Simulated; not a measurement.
**Run report: CsGdS$_{2}$, single-point calculation**

CsGdS$_{2}$ (R-3m, 4 atoms in the cell), computed with DFT PBEsol, scalar-relativistic, plane waves, PAW, spin-polarised.

The structure was built on a prototype by a generator; it need not be a known phase.

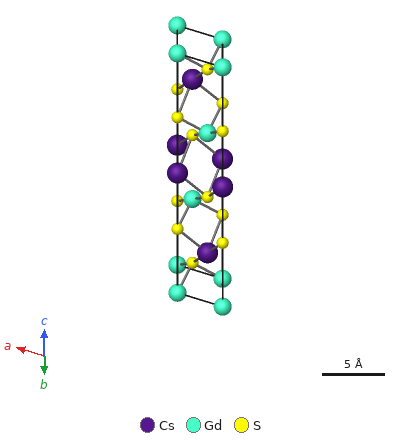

*The structure as given in the input (ball-and-stick view of the cell 3 times as large as that of the calculation, set on its symmetry axes, seen at an oblique angle). An atom can appear more than once, as a periodic image.*

Near neighbours in the periodic cell (some may lie outside the picture): Cs has 6 S at 3.36 Å; Gd has 6 S at 2.88 Å; S has 3 Cs at 3.36 Å and 3 Gd at 2.88 Å.

Input file
```yaml
crystal:
  lattice:
    - [2.11405404, 1.22054967, 7.6748229]
    - [-2.11405404, 1.22054967, 7.6748229]
    - [0.0, -2.44109934, 7.6748229]
  atoms:
    - { symbol: Cs, position: [0.5, 0.5, 0.5] }
    - { symbol: Gd, position: [0.0, 0.0, 0.0], spin: 7.0 }
    - { symbol: S, position: [0.2667, 0.2667, 0.2667] }
    - { symbol: S, position: [0.7333, 0.7333, 0.7333] }
basis:
  ecutwfc: 420
kpoints:
  mp_grid: { grid: [6, 6, 6] }
hamiltonian:
  xc: pbesol
scf:
  occupations: { method: gaussian, width: 0.1 }
  lower_state_search: "off"
output:
  forces: true
  stress: true
  eigenvalues: true
  populations: true
  hubbard: { sites: [{ species: Gd, l: f }] }
magnetization:
  spin_polarized: true
```

Machine: 8 threads of Intel Xeon @ 2.90GHz (Ice Lake), 32 GiB of memory available, shared host.

Launch command:
```bash
dft run input.yaml --threads 8 --pin off --max-ram 14336MiB --backend cpu --events-out ev --progress --plain --runs-dir out
```

The program's output
```
basis.fft_grid_basis auto: the FFT boxes are laid along the combinations [[1, 0, -1], [0, 1, -1], [0, 0, 1]] of the cell's own vectors, 4.228, 4.228 and 8.054 Å long. The dense box has 30×30×54 points. Along the cell's own vectors, as sized, it would have 54×54×54, 3.24 times as many. Of the 12 symmetry operations that the crystal satisfies within crystal.symmetry.tolerance (time reversal apart; of a slab, those that keep its plane) the dense box along the cell's own vectors carries 12, and the one as laid loses 8 of those. basis.fft_grid_basis: typed keeps the cell's own vectors: state it where this run's energies or levels are differenced outside the engine with another run's, or held beside a run that keeps those vectors.
Gd: projections on atomic orbitals take those of the free atom [Kr 4d10] 4f7 5s2 5p6 5d1 6s2, of charge +0.00 (hamiltonian.pseudopotentials.projection_atoms); the dataset's partial waves leave at most 2.5e-4 of an orbital's norm unspanned inside its sphere
Engine: dft, x86_64-unknown-linux-gnu
Pseudopotentials: kind: paw
Pseudopotential: Cs, paw, valence charge 9, recommended cutoff 420 eV (normal), Cs.paw
Pseudopotential: Gd, paw, valence charge 18, recommended cutoff 420 eV (normal), Gd.paw
Pseudopotential: S, paw, valence charge 6, recommended cutoff 420 eV (normal), S.paw
Functional definition: PBEsol
  exchange = pbesol_x
  correlation = pbesol_c
Crystal: 4 atoms, lattice volume = 118.820 Å³
Basis set: ecut = 420 eV, 2311 PW (Γ), FFT grids on a1−a3, a2−a3, a3, exchange–correlation on 60×60×108 points (8 copies of the dense FFT grid, shifted against one another)
Bands: 28, of which v1, the nominal top of the filled ones, is band 20 counted from 1 (19 counted from 0)
Symmetry: 12 space group operations
Space group: R-3m (ITA 166), of the structure as read, at distance tolerance 4.9e-5 Å
Magnetic group: BNS 166.97 (UNI 1327), of the structure as read, at distance tolerance 4.9e-5 Å
k-points: 32 of 216
Non-local potential: Cs, projectors of the file, l = 0: 3, l = 1: 2, l = 2: 2, l = 3: 2
Non-local potential: Gd, projectors of the file, l = 0: 3, l = 1: 2, l = 2: 2, l = 3: 3
Non-local potential: S, projectors of the file, l = 0: 2, l = 1: 2, l = 2: 2
PAW form: soft (Blöchl's): semilocal exchange-correlation on the pseudo side does not see the compensation charge
PAW frozen core: Cs, regenerated for the run's functional, and the local potential with it (the file was generated under x = pbe(κ = 0.804, μ = 0.2195149727645171), c = pbe(β = 0.06672455060314922))
PAW frozen core: Gd, regenerated for the run's functional, and the local potential with it (the file was generated under x = pbe(κ = 0.804, μ = 0.2195149727645171), c = pbe(β = 0.06672455060314922))
PAW frozen core: S, regenerated for the run's functional, and the local potential with it (the file was generated under x = pbe(κ = 0.804, μ = 0.2195149727645171), c = pbe(β = 0.06672455060314922))
PAW one-centre angular grid: Cs, 194 points (default); XC on 64 Gauss nodes
PAW one-centre angular grid: Gd, 590 points (default); XC on 64 Gauss nodes
PAW one-centre angular grid: S, 110 points (default); XC on 64 Gauss nodes
Initial density: superposition of atomic densities (chi_scale 0.1, normalization cell, long waves kept (reshape's long-wave potential 0.06 eV rms))
Starting moments: Σ|m| = 7 μB on 1 of 4 sites
Initial wavefunctions: pseudopotential atomic-orbital guess
Functional: x = pbesol(κ = 0.804, μ = 0.12345679012345678), c = pbesol(β = 0.046)
iter 1 solved again at ethr=1.79e-3 eV; its pass at ethr=3.10e-3 eV (dr2=6.98e-1 eV) is discarded
SCF iter   1: F=—  HF=-16587.947688 eV  |F-HF|=—  |Δ(HF+E_count)|=         —  Δρ=1.36e-1 (↑1.33e-1 ↓1.36e-1)  dr2=7.08e-1  dr2_m=1.96e1  M=7.000 μB ∫|m|=7.116 μB  β_m=1.00  ethr=1.79e-3  ⟨swp⟩=1.0  Hψ=10627  notcnv=0
preconditioner: auto → Resta (q_TF=auto, 2.266 Å⁻¹)  ε∞=6.2  [insulator: Δε(μ)=0.551 eV  Ē_g=8.449 eV  σ=0.100 eV  W_gap=1.00  n_scr=28 (ndim 8)  ℏωp=19.3 eV  f_vac=0.000  D(μ)=0.00/eV (n_scr^D=0)  ε∞_Penn≈6.2]
spin=Collinear: Resta preconditioning applied to the charge; magnetization (m = ρ↑ − ρ↓) channel mixes plain (no charge-response kernel on spin).
SCF iter   2: F=—  HF=-16584.777837 eV  |F-HF|=—  |Δ(HF+E_count)|=    3.17e0  Δρ=1.80e-2 (↑1.17e-2 ↓1.80e-2)  dr2=4.38e-1  dr2_m=1.64e-1  M=7.000 μB ∫|m|=7.042 μB  β_m=1.00  ethr=1.79e-3  ⟨swp⟩=3.2  Hψ=4305  notcnv=0  defer=3
SCF iter   3: F=—  HF=-16587.543889 eV  |F-HF|=—  |Δ(HF+E_count)|=    2.77e0  Δρ=5.40e-3 (↑5.40e-3 ↓5.11e-3)  dr2=1.78e-1  dr2_m=7.08e-4  M=7.000 μB ∫|m|=7.015 μB  β_m=1.00  ethr=1.12e-3  ⟨swp⟩=2.0  Hψ=3567  notcnv=0  defer=133
SCF iter   4: F=—  HF=-16589.291267 eV  |F-HF|=—  |Δ(HF+E_count)|=    1.75e0  Δρ=2.60e-3 (↑1.62e-3 ↓2.60e-3)  dr2=2.82e-2  dr2_m=1.54e-3  M=7.000 μB ∫|m|=7.030 μB  β_m=1.00  ethr=4.56e-4  ⟨swp⟩=2.3  Hψ=3305  notcnv=0  defer=152
SCF iter   5: F=—  HF=-16590.069434 eV  |F-HF|=—  |Δ(HF+E_count)|=   7.78e-1  Δρ=1.13e-3 (↑1.13e-3 ↓8.46e-4)  dr2=5.04e-3  dr2_m=2.25e-4  M=7.000 μB ∫|m|=7.037 μB  β_m=1.00  ethr=7.24e-5  ⟨swp⟩=2.0  Hψ=3268  notcnv=0  defer=181
SCF iter   6: F=—  HF=-16590.475764 eV  |F-HF|=—  |Δ(HF+E_count)|=   4.06e-1  Δρ=7.52e-4 (↑4.48e-4 ↓7.52e-4)  dr2=1.20e-3  dr2_m=2.11e-4  M=7.000 μB ∫|m|=7.036 μB  β_m=0.30  ethr=1.29e-5  ⟨swp⟩=2.0  Hψ=3085  notcnv=0  defer=181
Mixer restart at iter 6: flushing history
spin-set hold released at iteration 6 (site moments contracting): the magnetisation degrees of freedom join the quasi-Newton model from the next iteration; the mixer history was flushed
SCF iter   7: F=—  HF=-16590.671703 eV  |F-HF|=—  |Δ(HF+E_count)|=   1.96e-1  Δρ=4.82e-4 (↑4.10e-4 ↓4.82e-4)  dr2=2.61e-4  dr2_m=1.56e-4  M=7.000 μB ∫|m|=7.040 μB  β_m=0.65  ethr=3.08e-6  ⟨swp⟩=2.0  Hψ=3098  notcnv=0  defer=181
SCF iter   8: F=—  HF=-16590.868657 eV  |F-HF|=—  |Δ(HF+E_count)|=   1.97e-1  Δρ=3.57e-4 (↑2.43e-4 ↓3.57e-4)  dr2=1.30e-4  dr2_m=7.89e-5  M=7.000 μB ∫|m|=7.046 μB  β_m=0.74  ethr=6.70e-7  ⟨swp⟩=3.1  Hψ=4030  notcnv=0  defer=181
SCF iter   9: F=—  HF=-16590.868706 eV  |F-HF|=—  |Δ(HF+E_count)|=   4.91e-5  Δρ=3.23e-4 (↑3.17e-4 ↓3.23e-4)  dr2=5.38e-4  dr2_m=8.79e-6  M=7.000 μB ∫|m|=7.051 μB  β_m=0.62  ethr=3.33e-7  ⟨swp⟩=2.1  Hψ=3364  notcnv=0  defer=180
SCF iter  10: F=—  HF=-16590.868540 eV  |F-HF|=—  |Δ(HF+E_count)|=   1.65e-4  Δρ=1.13e-4 (↑6.00e-5 ↓1.13e-4)  dr2=1.37e-5  dr2_m=6.31e-6  M=7.000 μB ∫|m|=7.048 μB  β_m=0.68  ethr=3.33e-7  ⟨swp⟩=2.0  Hψ=3083  notcnv=0  defer=180
SCF iter  11: F=—  HF=-16590.868538 eV  |F-HF|=—  |Δ(HF+E_count)|=   2.75e-6  Δρ=3.38e-5 (↑1.69e-5 ↓3.38e-5)  dr2=1.79e-6  dr2_m=4.73e-7  M=7.000 μB ∫|m|=7.048 μB  β_m=0.84  ethr=3.52e-8  ⟨swp⟩=2.0  Hψ=2621  notcnv=0  defer=180
SCF iter  12: F=—  HF=-16590.868539 eV  |F-HF|=—  |Δ(HF+E_count)|=   1.22e-6  Δρ=5.08e-6 (↑4.11e-6 ↓5.08e-6)  dr2=1.21e-7  dr2_m=1.53e-9  M=7.000 μB ∫|m|=7.048 μB  β_m=0.79  ethr=4.58e-9  ⟨swp⟩=2.0  Hψ=2857  notcnv=0  defer=180
iter 13 met the thresholds in force, and the SCF goes on: an eigenvalue changes by 0.08 meV, over its tolerance of 0.05 meV (output.eigenvalues, Limitations)
SCF iter  13: F=-16590.868539 eV  HF=-16590.868539 eV  |F-HF|=1.84e-8  |Δ(HF+E_count)|=   1.07e-9  Δρ=1.76e-6 (↑1.38e-6 ↓1.76e-6)  dr2=1.85e-8  dr2_m=5.07e-10  M=7.000 μB ∫|m|=7.048 μB  β_m=0.89  ethr=2.56e-10  ⟨swp⟩=11.5  Hψ=8925  notcnv=0
iter 14 met the thresholds in force, and the SCF goes on: an eigenvalue changes by 0.18 meV, over its tolerance of 0.06 meV (output.eigenvalues, Limitations)
SCF iter  14: F=-16590.868539 eV  HF=-16590.868539 eV  |F-HF|=4.66e-10  |Δ(HF+E_count)|=   2.07e-8  Δρ=9.17e-7 (↑4.93e-7 ↓9.17e-7)  dr2=3.25e-9  dr2_m=1.69e-10  M=7.000 μB ∫|m|=7.048 μB  β_m=1.00  ethr=4.75e-11  ⟨swp⟩=1.1  Hψ=4908  notcnv=0
Mixer restart at iter 14: flushing history
SCF iter  15: F=-16590.868539 eV  HF=-16590.868539 eV  |F-HF|=1.71e-8  |Δ(HF+E_count)|=   5.30e-9  Δρ=1.67e-6 (↑9.03e-7 ↓1.67e-6)  dr2=1.58e-8  dr2_m=1.90e-10  M=7.000 μB ∫|m|=7.048 μB  ethr=8.34e-12  ⟨swp⟩=1.0  Hψ=4909  notcnv=0
SCF 1 converged in 15 iterations: F = -16590.868539 eV  dr2 = 1.58e-8
  greatest PAW one-centre occupation: 0.998 electrons in one spin orbital (limit 2), on the Gd atom at site 1 (counted from 0), in its partial waves of l = 0
```

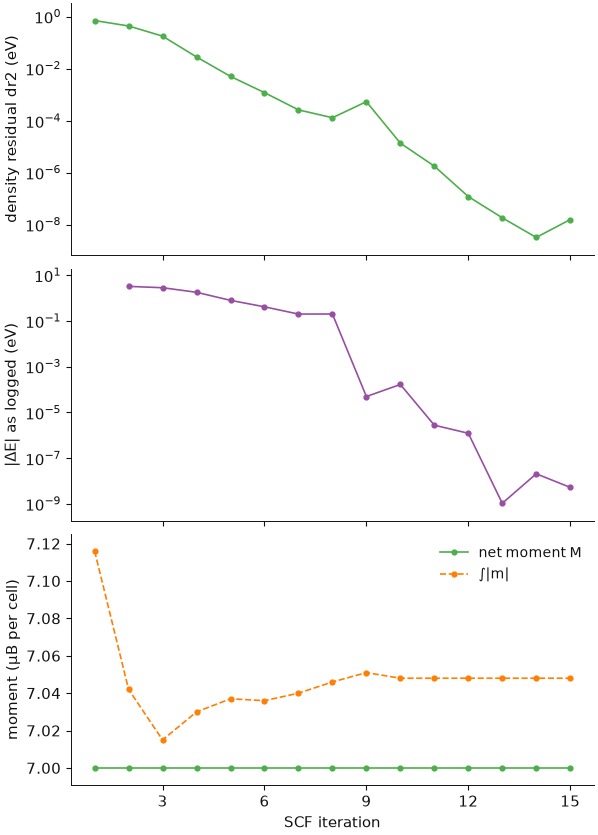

*Convergence of the self-consistent field: density residual dr2, size of the energy change and magnetic moment against the SCF iteration.*

The residual falls unevenly and jumps up by a factor of two or more 2 times on the way down. The net moment stays at 7.0 μB per cell.

```
SCF converged after 15 iterations
an eigenvalue changed by more than its tolerance at an iteration that met the thresholds in force, so the SCF went on 2 times, its first undamped step at iteration 14: the last check found none over its tolerance
Magnetization: 7.0000 μB (23.0000 up, 16.0000 down)
Absolute magnetization: 7.0484 μB (∫|ρ↑−ρ↓|, with the PAW one-centre terms)
Spin contamination: 0.0106 ħ² per cell (⟨S²⟩ above its minimum at these occupations)
Per-site moments (μB) at R_I (Å): [(0.0007422399846574585, 1.3844130741783376), (6.9114571277037795, 1.1893117360831942), (-0.007822696547091881, 1.1893117360831942), (-0.007822696547092134, 1.1893117360831946)]
Free energy (F): -16590.868539 eV
Harris-Foulkes:  -16590.868539 eV  (|F-HF|=1.71e-8)
Internal energy: -16590.868539 eV  (E = F + TS)
E sigma→0 (E₀):  -16590.868539 eV
Fermi energy:    7.295283 eV
--- Per-component energies (eV) ---
  E_band       = -120.150807
  E_kinetic    = 756.466322
  E_local      = -3354.240685  (includes V_loc(G=0)·N_el)
  E_nonlocal   = 381.992558
  E_hartree    = 1394.138949
  E_xc         = -597.156622
  E_vxc        = -554.041459  (∫ρ·V_xc dr)
  E_paw        = -12499.731888  (= ΣΔE_a)
  E_vpaw       = -138.598620  (= ΣTr[D̂ρ^β])
  E_aug_tail   = 0.000002  (compensation charges beyond the density's cutoff)
  E_ewald      = -2673.266404
  E_core_change = 0.929229  (= ΣΔE_core)
  E_smearing   = -0.000000  (= −TS)
  E_closure    = -0.000000  (closes the sum)
  Σ components = -16590.868539   (vs F -16590.868539, Δ=0.00e0)
--- Forces (eV/Å), atoms counted from 1 ---
  atom   1  Cs    -0.00000000     0.00000000     0.00000000
  atom   2  Gd     0.00000000     0.00000000     0.00000000
  atom   3  S      0.00000000     0.00000000     1.03158207
  atom   4  S      0.00000000    -0.00000000    -1.03158207
  max |Σ_I F_I| component: 2.47e-32 eV/Å
--- Stress (GPa, compression-positive) ---
       -3.765460       0.000000       0.000000
        0.000000      -3.765460      -0.000000
        0.000000      -0.000000      -0.674048
  P = ⅓ Tr σ = -2.7350 GPa (-27.350 kbar)
--- Band table (eV; the first three rows and the last of 64) ---
  k-point 0 ↑: bands = ["-37.5630", "-15.0050", "-14.8598", "-14.8598", "-13.8548", "-4.5229", "-4.1867", "-0.3677", "-0.2799", "-0.2799", "2.8989", "2.8989", "2.9185", "2.9416", "2.9416", "2.9546", "2.9896", "3.9351", "4.9017", "4.9017", "6.4929", "6.4929", "6.5709", "9.6078", "9.6078", "9.6428", "10.0114", "11.3255"]
  k-point 1 ↑: bands = ["-37.5618", "-14.9965", "-14.8973", "-14.8675", "-13.8241", "-4.4218", "-4.1651", "-0.5622", "-0.4371", "-0.3506", "2.9007", "2.9079", "2.9201", "2.9283", "2.9408", "2.9548", "2.9758", "4.2392", "4.9288", "5.0117", "5.6390", "6.2210", "6.3533", "9.3670", "10.0825", "10.2181", "10.6832", "11.4147"]
  k-point 2 ↑: bands = ["-37.5593", "-14.9823", "-14.9679", "-14.8830", "-13.7616", "-4.2715", "-4.0817", "-0.9980", "-0.5754", "-0.4856", "2.9053", "2.9201", "2.9241", "2.9346", "2.9409", "2.9584", "2.9670", "4.2352", "4.7043", "5.1907", "5.3243", "5.8418", "6.0170", "9.0129", "10.6142", "10.8088", "10.8414", "11.8524"]
  k-point 31 ↓: bands = ["-34.5230", "-13.8574", "-12.8260", "-12.6357", "-12.6357", "-4.7044", "-3.8649", "-0.4825", "-0.2795", "-0.2795", "4.5614", "5.1208", "5.1208", "5.5469", "6.0489", "6.0489", "8.0340", "8.1071", "8.1071", "8.2000", "8.3150", "8.3761", "8.3761", "10.3005", "10.3671", "10.3671", "10.6768", "11.7870"]
--- Löwdin populations: 4 sites ---
  site symbol       q [e]    m [muB]
     0     Cs      8.2222     0.0003
     1     Gd     17.3023     6.9965
     2      S      6.6565    -0.0021
     3      S      6.6565    -0.0021
  spilling = 0.004168 (of n_electrons = 39.000000)
--- Occupation matrices: 1 shell (Löwdin-built; ε = 2.00e-2, provisional) ---
  Gd1 f_4F: site group D3d (-3m)
  Gd1 f_4F up     Tr n = 6.9973  λ = 0.999 0.999 1.000 1.000 1.000 1.000 1.000  [7× z3 0.14 (T1u 0.43) Eu(0.57)]
  Gd1 f_4F dn     Tr n = 0.1324  λ = 0.000 0.009 0.009 0.011 0.029 0.029 0.044  [7× z3 0.14 (T1u 0.43) Eu(0.57)]
  Tr n, λ and their labels are of the run-group-symmetrised matrices; stabiliser: 12 of 24 elements of G0×{1,Θ} (closed), max defect 3.8e-15 at τ = 4.2e-3
```

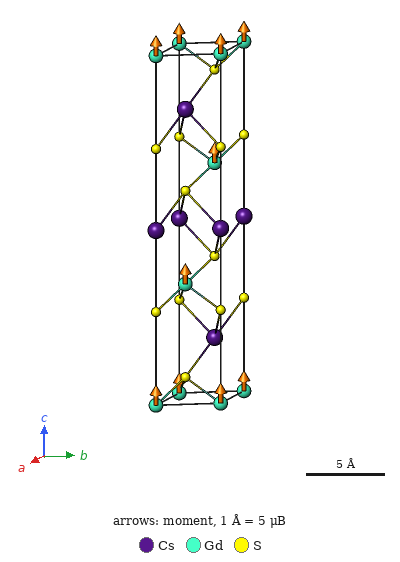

*Magnetic moments of the sites as orange arrows (ball-and-stick view of the cell 3 times as large as that of the calculation, set on its symmetry axes, seen slightly off an axis); small moments hardly show. The run is collinear, so the axis drawn is arbitrary.*

Site moments: Gd2 (6.91 μB). They are counted near the atoms and needn't add up to the moment of the cell. Atoms are counted from 1 in the order of the input.

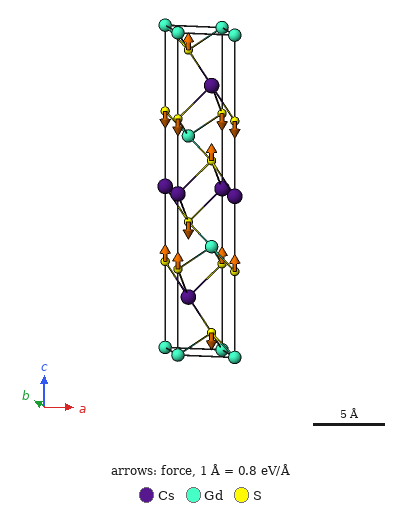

*Forces on the atoms as orange arrows (ball-and-stick view of the cell 3 times as large as that of the calculation, set on its symmetry axes, seen slightly off an axis).*

The largest act on S3, S4 (1.03 eV/Å). Atoms are counted from 1 in the order of the input and aren't labelled in the picture. The geometry is not a stationary point of this energy.

Results in brief

- outcome: converged
- space group (tolerance 0.01 Å): R-3m (166)
- electrons treated: 39
- free energy: −16590.8685 eV
- Fermi energy: 7.295 eV
- gap on the k-point mesh: 1.46 eV
- net moment of the cell: 7.00 μB
- integrated absolute moment: 7.05 μB
- pressure: −2.73 GPa
- largest force (length of the vector): 1.032 eV/Å
- wall time: 3 s (CPU time 19 s)
- peak memory: 0.72 GiB

The electronic state found may not be the lowest one. Semilocal DFT without U tends to delocalise the f electrons of such compounds and to underestimate the gap.
